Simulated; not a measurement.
Consider CFSi2 (SMILES F[Si+]=C=[Si]) (charge +1).

```csv
atom,x (Å),y (Å),z (Å)
C,-0.0129,-0.8228,-0.8060
F,0.0056,0.3351,2.1433
Si,-0.0012,-0.0704,0.6585
Si,0.0056,0.4460,-2.0064
```

Geometry: PBE0-D4/def2-TZVP.

Method: isolated molecule in a Gaussian basis; Kohn-Sham density functional theory, functional PBE0.

What will maps of the electron density and electron localisation function show?

Answer. Si–F (1.54 Å): ρ at the midpoint is about 1.4 e/Å³; the ELF peaks at about 0.85 in the valence shell of F, 0.6 Å from its nucleus, and is about 0.50 at the midpoint.
C–Si (1.65 Å): ρ at the midpoint is about 1.1 e/Å³; the ELF peaks at about 0.75 in the valence shell of C, 0.7 Å from its nucleus, and is about 0.60 at the midpoint.
C–Si (1.75 Å): ρ is about 1.1 e/Å³ halfway; the ELF peaks at about 0.90 between the atoms, as expected for a covalent bond.

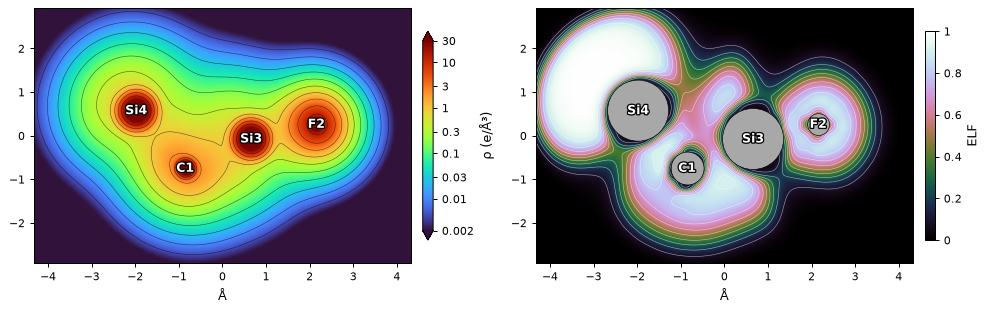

Computed electron density and electron localisation function on the molecular plane, in this order. Grey discs cover the atomic cores in the ELF map. 

Cost: the run behind this (4 atoms in its input) took 3.6 s of wall time on 2 threads of Arm Neoverse V1. The command was `dft run input.yaml --threads 2 --pin off --max-ram 4350MiB --events-out events.jsonl --progress --plain --runs-dir runs`. The host was shared, so the time is rough. The program was a development build.
